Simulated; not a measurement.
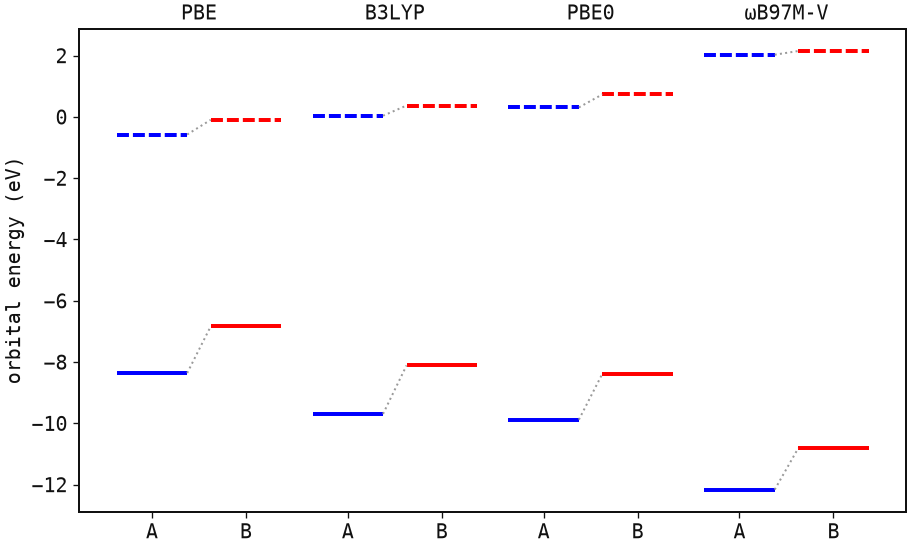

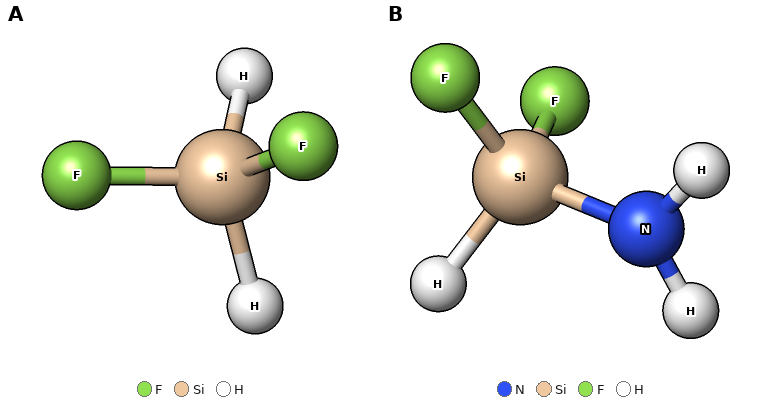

One change: A, SiH₂F₂ (SMILES F[SiH2]F), becomes B, SiNH₃F₂ (SMILES N[SiH](F)F). H on Si is replaced by NH₂. HOMO (solid) and LUMO (dashed) computed in def2-TZVPP at PBE0-D4/def2-TZVP geometries, both minima by their frequencies, gas phase. Empty levels above zero depend strongly on the basis.

What does the change do to HOMO and LUMO?

Answer. PBE: the HOMO rises by 1.52 eV, the LUMO rises by 0.48 eV, and the separation goes from 7.78 to 6.74 eV. B3LYP: the HOMO rises by 1.58 eV, the LUMO rises by 0.33 eV, and the separation goes from 9.73 to 8.48 eV. PBE0: the HOMO rises by 1.50 eV, the LUMO rises by 0.43 eV, and the separation goes from 10.19 to 9.12 eV. ωB97M-V: the HOMO rises by 1.35 eV, the LUMO rises by 0.12 eV, and the separation goes from 14.19 to 12.96 eV.

Do the functionals agree on the effect?

Answer. They agree on the direction for both levels; the HOMO shift lies between 1.35 and 1.58 eV and the LUMO shift between 0.12 and 0.48 eV, while the separations themselves differ by up to 6.4 eV between functionals.
